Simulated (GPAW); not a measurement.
# Calculation of the molecule and its ions of CH4NSi (part 1 of 3)

CH4NSi, multiplicity 2, SMILES C=N[SiH2], computed with BLYP/dzp, UKS, dispersion D4, scalar-relativistic datasets (GPAW 26.7.0).

The geometry comes from this level: GFN2-xTB.

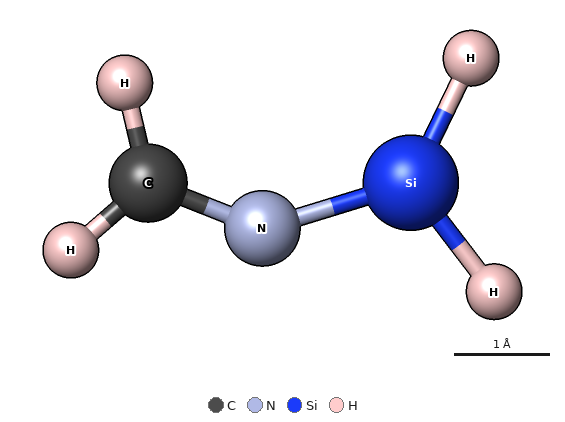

Fig. 1: The structure (ball-and-stick view, seen on its broad side). Bond lengths as drawn: C–H 1.08 Å, C–N 1.30 Å, H–Si 1.45 to 1.46 Å and N–Si 1.64 Å.

Input file (calc.py):
```python
from ase.calculators.mixing import SumCalculator
from ase.io import read
from dftd4.ase import DFTD4
from gpaw import GPAW, setup_paths
from gpaw.atom.configurations import parameters
from gpaw.atom.generator import Generator

# Set up the molecule
mol = read('mol.sdf')
mol.center(vacuum=4.5)

# No datasets are shipped for this functional: make them
for symbol in ['C', 'H', 'N', 'Si']:
    Generator(symbol, xcname='BLYP', scalarrel=True, nofiles=True, txt=None).run(**parameters[symbol])
setup_paths.insert(0, '.')

energies = {}
for name, charge, unpaired in [('neutral', 0, 1), ('oxidised', 1, 0)]:
    mol.set_initial_magnetic_moments([unpaired / len(mol)] * len(mol))
    calculator = GPAW(mode='lcao',
                      symmetry='off',
                      h=0.22,
                      nbands='150%',
                      xc='BLYP',
                      charge=charge,
                      basis='dzp',
                      poissonsolver={'name': 'MomentCorrectionPoissonSolver', 'poissonsolver': 'fast', 'moment_corrections': 9},
                      maxiter=80,
                      occupations={'name': 'fermi-dirac', 'width': 0.0, 'fixmagmom': unpaired > 0},
                      txt='-')
    mol.calc = SumCalculator([DFTD4(method='BLYP'), calculator])
    energies[name] = mol.get_potential_energy()
    print(f'{name:10} {energies[name]:12.5f} eV')

ip = energies['oxidised'] - energies['neutral']
print(f'Vertical IP = {ip:.3f} eV')
```

File mol.sdf:
```

     RDKit          3D

  7  6  0  0  0  0  0  0  0  0999 V2000
   -1.2437   -0.2109   -0.6693 C   0  0  0  0  0  3  0  0  0  0  0  0
   -0.0164   -0.4322   -0.3082 N   0  0  0  0  0  2  0  0  0  0  0  0
    1.1787    0.1905    0.6301 Si  0  0  0  0  0  3  0  0  0  0  0  0
   -1.6976   -0.9087   -1.3570 H   0  0  0  0  0  0  0  0  0  0  0  0
   -1.8450    0.6245   -0.3316 H   0  0  0  0  0  0  0  0  0  0  0  0
    1.2581    1.3676    1.4867 H   0  0  0  0  0  0  0  0  0  0  0  0
    2.3660   -0.6308    0.5491 H   0  0  0  0  0  0  0  0  0  0  0  0
  2  1  1  0
  3  2  1  0
  4  1  1  0
  5  1  1  0
  6  3  1  0
  7  3  1  0
M  RAD  3   1   2   2   2   3   2
M  END
$$$$
```

Hardware: 1 thread of Arm Neoverse V2, 128 GiB of memory available, shared host.

Launched with:
```bash
python calc.py > calc.log
```

Output:
```
__  _  _
 | _ |_)|_||  |
 |__||  | ||/\| - 26.7.0

units:  Angstrom and eV
cores:  1
OpenMP: False

Versions:
  Python: 3.12.14
  ASE:    3.29.0
  Numpy:  2.5.5
  Scipy:  1.18.1
  Libxc:  7.0.0

        _gpaw.cpython-312-aarch64-linux-gnu.so

Input parameters:
  mode=LCAO(),
  basis={'default': 'dzp'},
  charge=0.0,
  h=0.22,
  maxiter=80,
  nbands='150%',
  occupations=Occupations(name='fermi-dirac', width=0.0, fixmagmom=True),
  poissonsolver=PoissonSolver(name='MomentCorrectionPoissonSolver', poissonsolver='fast', moment_corrections=9),
  symmetry=Symmetry(point_group=False, time_reversal=False),
  xc=XC(name='BLYP')
        .-------------------------------.
       /|                               |
      / |                               |
     /  |                               |
    /   |                               |
   /    |                               |
  /     |                               |
 *      |                               |
 |      |               H               |
 |      |                               |
 |      |              Si               |
 |      |       H        H              |
 |      |        C N                    |
 |      |                               |
 |      |      H                        |
 |      .-------------------------------.
 |     /                               /
 |    /                               /
 |   /                               /
 |  /                               /
 | /                               /
 |/                               /
 *-------------------------------*

Atoms  # Å, Bohr magnetons
|   | symbol |        x |        y |        z |    initial magnetic moments |
|---|--------|----------|----------|----------|-----------------------------|
| 0 |      C | 5.101300 | 5.197800 | 5.187700 | ( 0.0000,  0.0000,  0.1429) |
| 1 |      N | 6.328600 | 4.976500 | 5.548800 | ( 0.0000,  0.0000,  0.1429) |
| 2 |     Si | 7.523700 | 5.599200 | 6.487100 | ( 0.0000,  0.0000,  0.1429) |
| 3 |      H | 4.647400 | 4.500000 | 4.500000 | ( 0.0000,  0.0000,  0.1429) |
| 4 |      H | 4.500000 | 6.033200 | 5.525400 | ( 0.0000,  0.0000,  0.1429) |
| 5 |      H | 7.603100 | 6.776300 | 7.343700 | ( 0.0000,  0.0000,  0.1429) |
| 6 |      H | 8.711000 | 4.777900 | 6.406100 | ( 0.0000,  0.0000,  0.1429) |

Unit cell  # Å
| periodic |         x |         y |         z |   lengths |    angles |
|----------|-----------|-----------|-----------|-----------|-----------|
|       no | 13.211000 |  0.000000 |  0.000000 | 13.211000 | 90.000000 |
|       no |  0.000000 | 11.276300 |  0.000000 | 11.276300 | 90.000000 |
|       no |  0.000000 |  0.000000 | 11.843700 | 11.843700 | 90.000000 |

Number of symmetries: 1
Symmetry operations  # r_c * U_cc + t_c -> r_c
|   | kind |            matrix            |
|---|------|------------------------------|
| 0 |  E   |  1, 0, 0,  0, 1, 0,  0, 0, 1 |

BZ-sampling:
  Number of BZ points: 1
  Number of IBZ points: 1

  Monkhorst-Pack size: [1, 1, 1]
  Monkhorst-Pack shift: [0, 0, 0]

K-points  # in reciprocal-cell coordinates
|   |                                coordinates |     weight |
|---|--------------------------------------------|------------|
| 0 | (  0.00000000,   0.00000000,   0.00000000) | 1.00000000 |

basis functions: 59
Spin-components: 2 (collinear spins)
Bands:           14
Projectors:      27
Spin-degeneracy: 1
Datatype:        <class 'float'>

  Storage: CPU
  Wave functions: 13_216 bytes (13_216 per core)

Parallelization:
  kpt:    1
  domain: 1
  band:   1

Density:
  Valence electrons: 17.0
  Components: 2
  Grid points: [60 52 52]
  Charge: 0.0  # |e|

Potential:
  Grid points: [60 52 52]

species:
  C:
    name:    Carbon
    Z:       6.0
    valence: 4
    core:    2
    charge:  0.0  # [|e|]
    file:    C.BLYP
    compensation charges:
      type: gauss
      rc: 0.20  # [Å]
      lmax: 2
    cutoffs:
      filter: 1.14  # [Å]
      core: 1.14  # [Å]
    projectors
    | kind |    occ | energy [eV] | rcut [Å] |
    |------|--------|-------------|----------|
    |   2s |  2.000 |     -13.611 |    0.635 |
    |   2p |  2.000 |      -5.237 |    0.635 |
    |    s |        |      13.600 |    0.635 |
    |    p |        |      21.974 |    0.635 |
    |    d |        |       0.000 |    0.635 |

    LCAO basis set for C:
      Name: dzp
      File: C.dzp.basis.gz
      Number of radial functions: 5
      Number of spherical harmonics: 13
        l=0, rc=5.5469 Bohr: 2s-sz confined orbital
        l=1, rc=6.6719 Bohr: 2p-sz confined orbital
        l=0, rc=3.0312 Bohr: 2s-dz split-valence wave
        l=1, rc=3.7500 Bohr: 2p-dz split-valence wave
        l=2, rc=6.6719 Bohr: d-type Gaussian polarization
      Number of RI-basis functions 0

  N:
    name:    Nitrogen
    Z:       7.0
    valence: 5
    core:    2
    charge:  0.0  # [|e|]
    file:    N.BLYP
    compensation charges:
      type: gauss
      rc: 0.18  # [Å]
      lmax: 2
    cutoffs:
      filter: 1.11  # [Å]
      core: 0.96  # [Å]
    projectors
    | kind |    occ | energy [eV] | rcut [Å] |
    |------|--------|-------------|----------|
    |   2s |  2.000 |     -18.447 |    0.603 |
    |   2p |  3.000 |      -7.063 |    0.529 |
    |    s |        |       8.764 |    0.603 |
    |    p |        |      20.148 |    0.529 |
    |    d |        |       0.000 |    0.577 |

    LCAO basis set for N:
      Name: dzp
      File: N.dzp.basis.gz
      Number of radial functions: 5
      Number of spherical harmonics: 13
        l=0, rc=4.8594 Bohr: 2s-sz confined orbital
        l=1, rc=6.0625 Bohr: 2p-sz confined orbital
        l=0, rc=2.6094 Bohr: 2s-dz split-valence wave
        l=1, rc=3.2656 Bohr: 2p-dz split-valence wave
        l=2, rc=6.0625 Bohr: d-type Gaussian polarization
      Number of RI-basis functions 0

  Si:
    name:    Silicon
    Z:       14.0
    valence: 4
    core:    10
    charge:  0.0  # [|e|]
    file:    Si.BLYP
    compensation charges:
      type: gauss
      rc: 0.33  # [Å]
      lmax: 2
    cutoffs:
      filter: 1.86  # [Å]
      core: 2.06  # [Å]
    projectors
    | kind |    occ | energy [eV] | rcut [Å] |
    |------|--------|-------------|----------|
    |   3s |  2.000 |     -10.683 |    1.058 |
    |   3p |  2.000 |      -3.928 |    1.058 |
    |    s |        |      16.528 |    1.058 |
    |    p |        |      23.284 |    1.058 |
    |    d |        |       0.000 |    1.058 |

    LCAO basis set for Si:
      Name: dzp
      File: Si.dzp.basis.gz
      Number of radial functions: 5
      Number of spherical harmonics: 13
        l=0, rc=6.8594 Bohr: 3s-sz confined orbital
        l=1, rc=9.0625 Bohr: 3p-sz confined orbital
        l=0, rc=3.8906 Bohr: 3s-dz split-valence wave
        l=1, rc=5.2344 Bohr: 3p-dz split-valence wave
        l=2, rc=9.0625 Bohr: d-type Gaussian polarization
      Number of RI-basis functions 0

  H:
    name:    Hydrogen
    Z:       1.0
    valence: 1
    core:    0
    charge:  0.0  # [|e|]
    file:    H.BLYP
    compensation charges:
      type: gauss
      rc: 0.15  # [Å]
      lmax: 2
    cutoffs:
      filter: 0.85  # [Å]
      core: 0.53  # [Å]
    projectors
    | kind |    occ | energy [eV] | rcut [Å] |
    |------|--------|-------------|----------|
    |   1s |  1.000 |      -6.535 |    0.476 |
    |    s |        |      20.676 |    0.476 |
    |    p |        |       0.000 |    0.476 |

    LCAO basis set for H:
      Name: dzp
      File: H.dzp.basis.gz
      Number of radial functions: 3
      Number of spherical harmonics: 5
        l=0, rc=6.4219 Bohr: 1s-sz confined orbital
        l=0, rc=3.6094 Bohr: 1s-dz split-valence wave
        l=1, rc=6.4219 Bohr: p-type Gaussian polarization
      Number of RI-basis functions 0

Reference energy: -10453.707972  # eV

eigensolver:
  <gpaw.new.lcao.eigensolver.LCAOEigensolver object at 0xf5d7474cfe60>
density mixing:
  MSR1-Mixer
  Pratt-step length: 0.05
  Maximum mixing coefficient: 0.75
  Old densities: 10
  SVD Regularization: 0.005
  Good broyden scale: 1.0
  Trust region scale: 1.0
  Backstep threshold: 4.0
  History deletion threshold: 6.0
  Fourier metric: weight=20.0, sigma=0.015

occupation numbers:
  Fixed magnetic moment: 1.000
  # Zero width

FastPoissonSolver using
    Stencil: 6*3+1=19 point O(h^6) finite-difference Laplacian
    FFT axes: []
    FST axes: [np.int64(1), np.int64(2), np.int64(0)]

    1 moment corrections:
      [center] range(0, 9)
xc functional:
  name: BLYP with 2 nearest neighbor stencil
interpolation: tri-quintic # 5. degree polynomial

        .-------------------------------.
       /|                               |
      / |                               |
     /  |                               |
    /   |                               |
   /    |                               |
  /     |                               |
 *      |                               |
 |      |               H               |
 |      |                               |
 |      |              Si               |
 |      |       H        H              |
 |      |        C N                    |
 |      |                               |
 |      |      H                        |
 |      .-------------------------------.
 |     /                               /
 |    /                               /
 |   /                               /
 |  /                               /
 | /                               /
 |/                               /
 *-------------------------------*

Atoms  # Å, Bohr magnetons
|   | symbol |        x |        y |        z |    initial magnetic moments |
|---|--------|----------|----------|----------|-----------------------------|
| 0 |      C | 5.101300 | 5.197800 | 5.187700 | ( 0.0000,  0.0000,  0.1429) |
| 1 |      N | 6.328600 | 4.976500 | 5.548800 | ( 0.0000,  0.0000,  0.1429) |
| 2 |     Si | 7.523700 | 5.599200 | 6.487100 | ( 0.0000,  0.0000,  0.1429) |
| 3 |      H | 4.647400 | 4.500000 | 4.500000 | ( 0.0000,  0.0000,  0.1429) |
| 4 |      H | 4.500000 | 6.033200 | 5.525400 | ( 0.0000,  0.0000,  0.1429) |
| 5 |      H | 7.603100 | 6.776300 | 7.343700 | ( 0.0000,  0.0000,  0.1429) |
| 6 |      H | 8.711000 | 4.777900 | 6.406100 | ( 0.0000,  0.0000,  0.1429) |

Unit cell  # Å
| periodic |         x |         y |         z |   lengths |    angles |
|----------|-----------|-----------|-----------|-----------|-----------|
|       no | 13.211000 |  0.000000 |  0.000000 | 13.211000 | 90.000000 |
|       no |  0.000000 | 11.276300 |  0.000000 | 11.276300 | 90.000000 |
|       no |  0.000000 |  0.000000 | 11.843700 | 11.843700 | 90.000000 |

Number of symmetries: 1
Symmetry operations  # r_c * U_cc + t_c -> r_c
|   | kind |            matrix            |
|---|------|------------------------------|
| 0 |  E   |  1, 0, 0,  0, 1, 0,  0, 0, 1 |

BZ-sampling:
  Number of BZ points: 1
  Number of IBZ points: 1

  Monkhorst-Pack size: [1, 1, 1]
  Monkhorst-Pack shift: [0, 0, 0]

K-points  # in reciprocal-cell coordinates
|   |                                coordinates |     weight |
|---|--------------------------------------------|------------|
| 0 | (  0.00000000,   0.00000000,   0.00000000) | 1.00000000 |

basis functions: 59
Spin-components: 2 (collinear spins)
Bands:           14
Projectors:      27
Spin-degeneracy: 1
Datatype:        <class 'float'>

  Storage: CPU
  Wave functions: 13_216 bytes (13_216 per core)

Parallelization:
  kpt:    1
  domain: 1
  band:   1

Density:
  Valence electrons: 17.0
  Components: 2
  Grid points: [60 52 52]
  Charge: 0.0  # |e|

Potential:
  Grid points: [60 52 52]

species:
  C:
    name:    Carbon
    Z:       6.0
    valence: 4
    core:    2
    charge:  0.0  # [|e|]
    file:    C.BLYP
    compensation charges:
      type: gauss
      rc: 0.20  # [Å]
      lmax: 2
    cutoffs:
      filter: 1.14  # [Å]
      core: 1.14  # [Å]
    projectors
    | kind |    occ | energy [eV] | rcut [Å] |
    |------|--------|-------------|----------|
    |   2s |  2.000 |     -13.611 |    0.635 |
    |   2p |  2.000 |      -5.237 |    0.635 |
    |    s |        |      13.600 |    0.635 |
    |    p |        |      21.974 |    0.635 |
    |    d |        |       0.000 |    0.635 |

    LCAO basis set for C:
      Name: dzp
      File: C.dzp.basis.gz
      Number of radial functions: 5
      Number of spherical harmonics: 13
        l=0, rc=5.5469 Bohr: 2s-sz confined orbital
        l=1, rc=6.6719 Bohr: 2p-sz confined orbital
        l=0, rc=3.0312 Bohr: 2s-dz split-valence wave
        l=1, rc=3.7500 Bohr: 2p-dz split-valence wave
        l=2, rc=6.6719 Bohr: d-type Gaussian polarization
      Number of RI-basis functions 0

  N:
    name:    Nitrogen
    Z:       7.0
    valence: 5
    core:    2
    charge:  0.0  # [|e|]
    file:    N.BLYP
    compensation charges:
      type: gauss
      rc: 0.18  # [Å]
      lmax: 2
    cutoffs:
      filter: 1.11  # [Å]
      core: 0.96  # [Å]
    projectors
    | kind |    occ | energy [eV] | rcut [Å] |
    |------|--------|-------------|----------|
    |   2s |  2.000 |     -18.447 |    0.603 |
    |   2p |  3.000 |      -7.063 |    0.529 |
    |    s |        |       8.764 |    0.603 |
    |    p |        |      20.148 |    0.529 |
    |    d |        |       0.000 |    0.577 |

    LCAO basis set for N:
      Name: dzp
      File: N.dzp.basis.gz
      Number of radial functions: 5
      Number of spherical harmonics: 13
        l=0, rc=4.8594 Bohr: 2s-sz confined orbital
        l=1, rc=6.0625 Bohr: 2p-sz confined orbital
        l=0, rc=2.6094 Bohr: 2s-dz split-valence wave
        l=1, rc=3.2656 Bohr: 2p-dz split-valence wave
        l=2, rc=6.0625 Bohr: d-type Gaussian polarization
      Number of RI-basis functions 0

  Si:
    name:    Silicon
    Z:       14.0
    valence: 4
    core:    10
    charge:  0.0  # [|e|]
    file:    Si.BLYP
    compensation charges:
      type: gauss
      rc: 0.33  # [Å]
      lmax: 2
    cutoffs:
      filter: 1.86  # [Å]
      core: 2.06  # [Å]
    projectors
    | kind |    occ | energy [eV] | rcut [Å] |
    |------|--------|-------------|----------|
    |   3s |  2.000 |     -10.683 |    1.058 |
    |   3p |  2.000 |      -3.928 |    1.058 |
    |    s |        |      16.528 |    1.058 |
    |    p |        |      23.284 |    1.058 |
    |    d |        |       0.000 |    1.058 |

    LCAO basis set for Si:
      Name: dzp
      File: Si.dzp.basis.gz
      Number of radial functions: 5
      Number of spherical harmonics: 13
        l=0, rc=6.8594 Bohr: 3s-sz confined orbital
        l=1, rc=9.0625 Bohr: 3p-sz confined orbital
        l=0, rc=3.8906 Bohr: 3s-dz split-valence wave
        l=1, rc=5.2344 Bohr: 3p-dz split-valence wave
        l=2, rc=9.0625 Bohr: d-type Gaussian polarization
      Number of RI-basis functions 0

  H:
    name:    Hydrogen
    Z:       1.0
    valence: 1
    core:    0
    charge:  0.0  # [|e|]
    file:    H.BLYP
    compensation charges:
      type: gauss
      rc: 0.15  # [Å]
      lmax: 2
    cutoffs:
      filter: 0.85  # [Å]
      core: 0.53  # [Å]
    projectors
    | kind |    occ | energy [eV] | rcut [Å] |
    |------|--------|-------------|----------|
    |   1s |  1.000 |      -6.535 |    0.476 |
    |    s |        |      20.676 |    0.476 |
    |    p |        |       0.000 |    0.476 |

    LCAO basis set for H:
      Name: dzp
      File: H.dzp.basis.gz
      Number of radial functions: 3
      Number of spherical harmonics: 5
        l=0, rc=6.4219 Bohr: 1s-sz confined orbital
        l=0, rc=3.6094 Bohr: 1s-dz split-valence wave
        l=1, rc=6.4219 Bohr: p-type Gaussian polarization
      Number of RI-basis functions 0

Reference energy: -10453.707972  # eV

eigensolver:
  <gpaw.new.lcao.eigensolver.LCAOEigensolver object at 0xf5d7473e7e60>
density mixing:
  MSR1-Mixer
  Pratt-step length: 0.05
  Maximum mixing coefficient: 0.75
  Old densities: 10
  SVD Regularization: 0.005
  Good broyden scale: 1.0
  Trust region scale: 1.0
  Backstep threshold: 4.0
  History deletion threshold: 6.0
  Fourier metric: weight=20.0, sigma=0.015

occupation numbers:
  Fixed magnetic moment: 1.000
  # Zero width

FastPoissonSolver using
    Stencil: 6*3+1=19 point O(h^6) finite-difference Laplacian
    FFT axes: []
    FST axes: [np.int64(1), np.int64(2), np.int64(0)]

    1 moment corrections:
      [center] range(0, 9)
xc functional:
  name: BLYP with 2 nearest neighbor stencil
interpolation: tri-quintic # 5. degree polynomial

Initialization done in: 6.881 s
```

Time and hardware: the GPAW run behind this (7 atoms in its input) took 30 s of wall time on one thread of Arm Neoverse V2. The machine was shared with other jobs.
